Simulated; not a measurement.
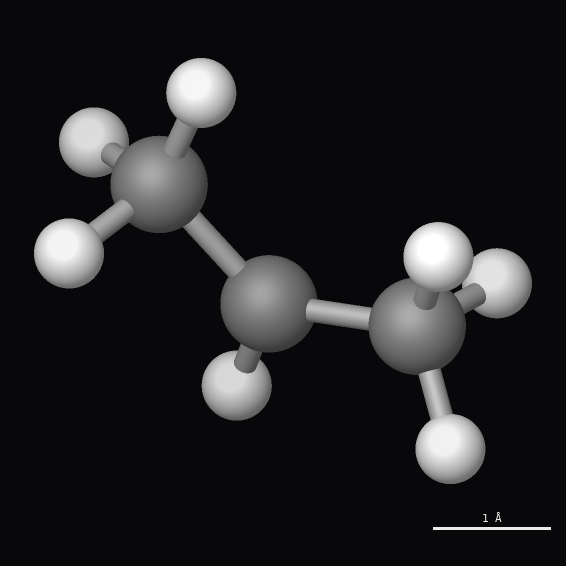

Source: calculation with the program.

Rendered structure (ball-and-stick style). Every bond is drawn as one stick, whatever its order. Colours: carbon grey, hydrogen white.

State: charge +1, singlet.

Give the formula.

C3H7(+), 10 atoms: 3 carbon and 7 hydrogen.

What is the point group of this geometry?

C2.

How many sets of symmetry-equivalent atoms are there?

6: 2 C, 1 C, 2 H, 2 H, 2 H, 1 H.

Timing: the PBE0-D4/def2-TZVP run behind this (10 atoms in its input) took 16 s on 2 threads of Arm Neoverse V2. The host was shared, and the program was a development build.
